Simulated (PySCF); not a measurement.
**Run report: HBr, frequency calculation**

The run: frequency calculation of HBr. Method and program: RKS PBE0-D4/def2-TZVP, density fitting (PySCF 2.14.0).

The geometry comes from this level: PBE0-D4/def2-TZVP.

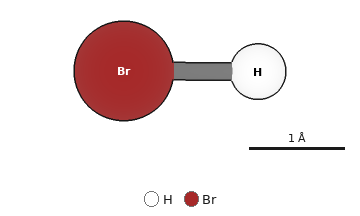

*The structure as given in the input (ball-and-stick view, seen on its broad side).*

Bond lengths as drawn: Br–H 1.42 Å.

The input
```python
import json, numpy as np
from pyscf import gto, scf, dft, mp, cc
EV, BOHR = 27.211386245988, 0.529177210903
mol = gto.M(atom="""
H 0.386427 0.514598 1.635507
Br 0.515519 0.670827 3.041837
""", basis="def2-tzvp", charge=0, spin=0, max_memory=7225, verbose=0)
def mean_field(mol, dm=None):
    mf = dft.RKS(mol, xc="pbe0").density_fit()
    mf.conv_tol = 1e-9; mf.grids.level = 4
    mf.kernel(dm0=dm)
    if not mf.converged: mf = mf.newton().run(mf.mo_coeff, mf.mo_occ)
    assert mf.converged
    return mf
def d4(mol):
    from pyscf.dispersion.dftd4 import DFTD4Dispersion
    real = gto.M(atom=[(mol.atom_pure_symbol(i), mol.atom_coord(i)) for i in range(2)], unit='B', charge=mol.charge, spin=None, basis='def2-svp', verbose=0)
    r = DFTD4Dispersion(real, xc="pbe0", atm=True).get_dispersion(grad=True); return r["energy"], r["gradient"]
def energy_and_gradient(mol, dm=None):
    mf = mean_field(mol, dm); e, g = d4(mol)
    return mf, (mf.e_tot + e) * EV, (mf.nuc_grad_method().kernel()[:2] + g) * EV / BOHR
out = {}
from pyscf.hessian import thermo
mf = mean_field(mol); n = mol.natm; h = mf.Hessian().kernel(); x0 = mol.atom_coords()
for i in range(n):
    for a in range(3):
        g = []
        for s in (1, -1):
            x = x0.copy(); x[i, a] += s * 0.005; g.append(d4(mol.set_geom_(x, unit='B', inplace=False))[1])
        h[i, :, a, :] += (g[0] - g[1]) / 0.01
for i in range(n): h[i, i] -= h[i].sum(0)  # translational sum rule: the analytic Hessian lacks the grid's response
w = thermo.harmonic_analysis(mol, h, imaginary_freq=False)['freq_wavenumber']; r = w[w > 0] * 1.239842e-4; T = [298.15, 498.15, 698.15, 898.15]
print("Vibrations: " + " ".join(f"{a:.2f}" for a in w) + f" cm⁻¹, zero-point energy {r.sum() / 2:.6f} eV")
A = [r.sum() / 2 + 8.617333e-5 * t * np.log(1 - np.exp(-r / 8.617333e-5 / t)).sum() for t in T]
out.update(energy=(mf.e_tot + d4(mol)[0]) * EV, converged=True, hessian=(h.transpose(0, 2, 1, 3).reshape(3 * n, -1) * EV / BOHR**2).round(5).tolist(), temperatures=T, free_energy=A)
out['s2'] = mf.spin_square()[0]; out['nelec'] = mol.nelec
print(f"Total energy {out['energy']:.6f} eV, <S^2> {out['s2']:.4f}")
json.dump(out, open("out.json", "w"), default=float)
```

Run as:
```bash
OMP_NUM_THREADS=4 python run.py
```

Output
```
Vibrations: 2664.87 cm⁻¹, zero-point energy 0.165201 eV
Total energy -70054.579554 eV, <S^2> 0.0000
```

Key numbers

- outcome: converged
- total energy: −70054.5796 eV
- hardware: 4 threads of Oxide Virtual Turin-like, 27 GiB of memory available, shared host
- wall time: 9.6 s (CPU time 29 s)
- peak memory: 0.58 GiB
